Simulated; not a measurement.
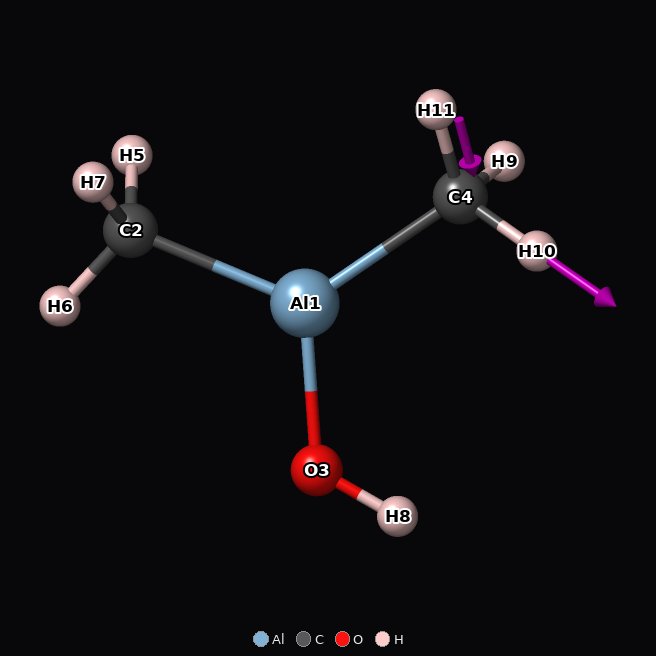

The arrows show one normal mode. Harmonic vibrations computed with RKS PBE0-D4/def2-TZVP at a stationary point of the same level.

> What kind of motion is it?

Mostly out-of-phase stretching of 2 C–H bonds.

> Estimate its harmonic wavenumber.

3125 cm⁻¹; it is mode 25 of 27 counted from the lowest.

The PBE0-D4/def2-TZVP vibrational analysis behind this (11 atoms in its input) took 1.7 min of wall time on 4 threads of Arm Neoverse V1. The host was shared, and the program was a development build.
